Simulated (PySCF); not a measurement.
## Run report: C2H14FNSi4, NMR shielding calculation

- system: C2H14FNSi4
- method: GIAO B97-2/6-31G* NMR shielding, non-relativistic, gas phase (PySCF 2.14.0)

The geometry comes from this level: GFN2-xTB. Figures and captions count atoms from 1; the log counts them from 0 in places.

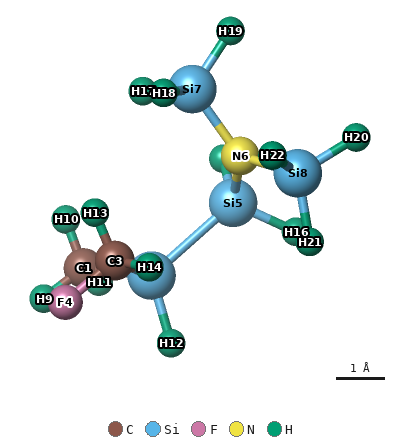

Figure 1. The input geometry (ball-and-stick view, seen at a tilt; atoms are numbered from 1 in the order of the input).

Input
```
{"job": {"xc": "B97-2", "basis": "6-31G*", "kind": "nmr", "pop": false}, "charge": 0, "multiplicity": 1}
C      3.051026    -0.178515     0.888156
Si     1.560785    -0.889850    -0.064404
C      1.303771     0.251741    -1.600700
F      2.447463     0.325721    -2.374689
Si    -0.403639    -0.929184     1.163160
N     -1.593903     0.053881     0.325340
Si    -1.656731     1.778450     0.559555
Si    -2.789634    -0.686788    -0.701803
H      3.912931    -0.056480     0.237518
H      2.822070     0.795314     1.315039
H      3.345219    -0.832157     1.704434
H      1.980825    -2.188437    -0.632908
H      1.058354     1.278990    -1.316646
H      0.511623    -0.115137    -2.258307
H     -0.294610    -0.389414     2.527387
H     -0.996858    -2.263814     1.320372
H     -0.444400     2.152612     1.288494
H     -1.676479     2.424111    -0.754061
H     -2.853888     2.141590     1.320531
H     -4.001932    -0.976017     0.068508
H     -2.200851    -1.919253    -1.226278
H     -3.091552     0.242020    -1.789548
```

The first line tells a small driver script what to run in PySCF; the rest is the geometry in Å.

Hardware: 1 CPU thread, shared host.

Command:
```bash
OMP_NUM_THREADS=1 python <driver script> task.json out
```

Output
```
coarse grid: 19496 points
cycle   1  E = -1397.1079192265  dE =  2.958e-01  |g| = 7.227e-01  |ddm| = 3.999e+00
cycle   2  E = -1396.9727522779  dE =  1.352e-01  |g| = 1.074e+00  |ddm| = 1.570e+00
cycle   3  E = -1397.2136552196  dE = -2.409e-01  |g| = 1.000e-01  |ddm| = 1.052e+00
cycle   4  E = -1397.2156564135  dE = -2.001e-03  |g| = 4.852e-02  |ddm| = 1.508e-01
cycle   5  E = -1397.2162184813  dE = -5.621e-04  |g| = 1.073e-02  |ddm| = 5.364e-02
cycle   6  E = -1397.2162406840  dE = -2.220e-05  |g| = 3.325e-03  |ddm| = 1.054e-02
cycle   7  E = -1397.2162431315  dE = -2.447e-06  |g| = 4.571e-04  |ddm| = 3.209e-03
final grid: 167928 points
cycle   8  E = -1397.1302502928  dE = -3.196e-05  |g| = 3.912e-03  |ddm| = 2.337e-02
cycle   9  E = -1397.1302492552  dE =  1.038e-06  |g| = 4.578e-03  |ddm| = 8.329e-03
cycle  10  E = -1397.1302543119  dE = -5.057e-06  |g| = 3.313e-04  |ddm| = 4.635e-03
cycle  11  E = -1397.1302543351  dE = -2.312e-08  |g| = 1.690e-04  |ddm| = 5.163e-04
cycle  12  E = -1397.1302543408  dE = -5.733e-09  |g| = 5.047e-05  |ddm| = 1.740e-04
cycle  13  E = -1397.1302543414  dE = -5.884e-10  |g| = 1.451e-05  |ddm| = 6.023e-05
```

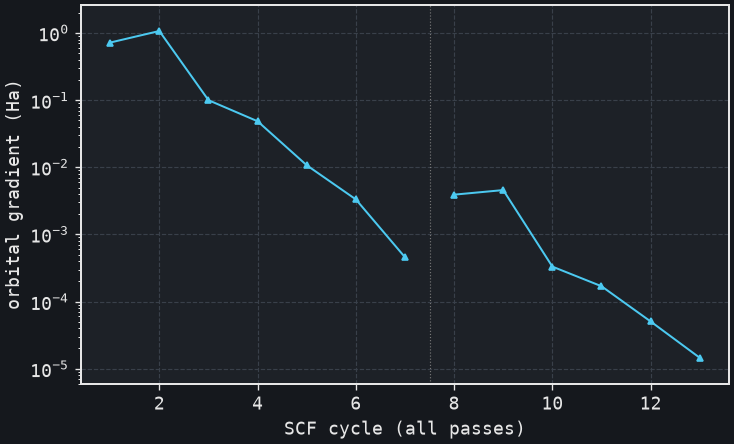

Figure 2. Convergence of the self-consistent field: orbital gradient against the SCF cycle. The dotted line marks the change from a coarse to the final integration grid. The first 7 cycles use a coarse grid, the final grid takes over at cycle 8, and the field converges after 13 cycles in all.

```
converged SCF energy = -1397.1302543414

GIAO shielding tensors (ppm)
atom      isotropic    diamagn.    paramagn.     s11        s22        s33       span
  0 C      200.972     250.458     -49.486    198.018    199.756    205.142      7.124
  1 Si     447.433     883.076    -435.643    416.722    458.197    467.381     50.659
  2 C      120.506     252.005    -131.499     75.267    100.403    185.849    110.583
  3 F      467.331     468.010      -0.680    421.169    466.886    513.938     92.769
  4 Si     430.688     883.940    -453.252    397.291    404.410    490.365     93.074
  5 N      295.142     322.193     -27.051    283.214    295.622    306.590     23.376
  6 Si     436.135     883.394    -447.259    396.920    415.453    496.030     99.110
  7 Si     437.730     882.776    -445.046    399.490    415.756    497.942     98.452
  8 H       31.793      29.431       2.361     26.702     29.722     38.954     12.252
  9 H       32.292      31.657       0.635     27.689     30.611     38.575     10.886
 10 H       32.497      29.567       2.931     27.920     29.542     40.030     12.110
 11 H       28.017      31.038      -3.021     25.021     26.060     32.970      7.949
 12 H       27.729      33.665      -5.936     22.316     27.724     33.147     10.831
 13 H       27.625      32.963      -5.338     22.281     28.061     32.533     10.252
 14 H       27.324      32.241      -4.917     23.574     26.446     31.952      8.378
 15 H       27.291      31.739      -4.448     23.442     26.522     31.910      8.468
 16 H       27.665      33.115      -5.450     24.079     27.416     31.500      7.421
 17 H       27.676      32.177      -4.501     24.411     26.031     32.585      8.174
 18 H       27.680      29.948      -2.268     23.818     25.397     33.824     10.006
 19 H       27.674      29.343      -1.669     23.788     25.413     33.820     10.032
 20 H       27.650      31.802      -4.152     23.919     26.892     32.139      8.221
 21 H       27.698      30.901      -3.203     24.330     26.012     32.753      8.423
```

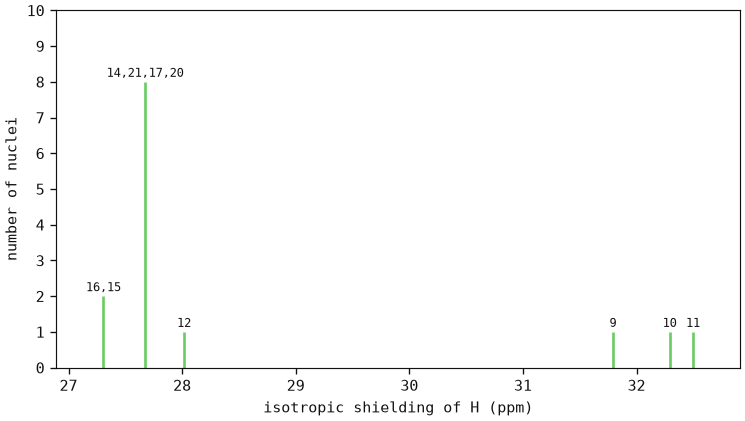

Figure 3. Isotropic shieldings of the hydrogen nuclei in this fixed geometry, labelled by atom number; shielding grows to the right, so chemical shift grows to the left. The least shielded is H16 (27.3 ppm), the most shielded H11 (32.5 ppm).

Key numbers

| quantity | value |
| --- | --- |
| outcome | converged |
| total energy | −1397.130254 hartree |
| HOMO | −6.81 eV |
| LUMO | −0.52 eV |
| dipole moment | 1.50 D |
| isotropic shielding, C | 120.5 to 201.0 ppm |
| isotropic shielding, Si | 430.7 to 447.4 ppm |
| isotropic shielding, F | 467.3 ppm |
| isotropic shielding, N | 295.1 ppm |
| isotropic shielding, H | 27.3 to 32.5 ppm |
| wall time | 26 s |
| peak memory | 0.89 GiB |

Hardware: one thread of Arm Neoverse V1. The machine was shared with other jobs.
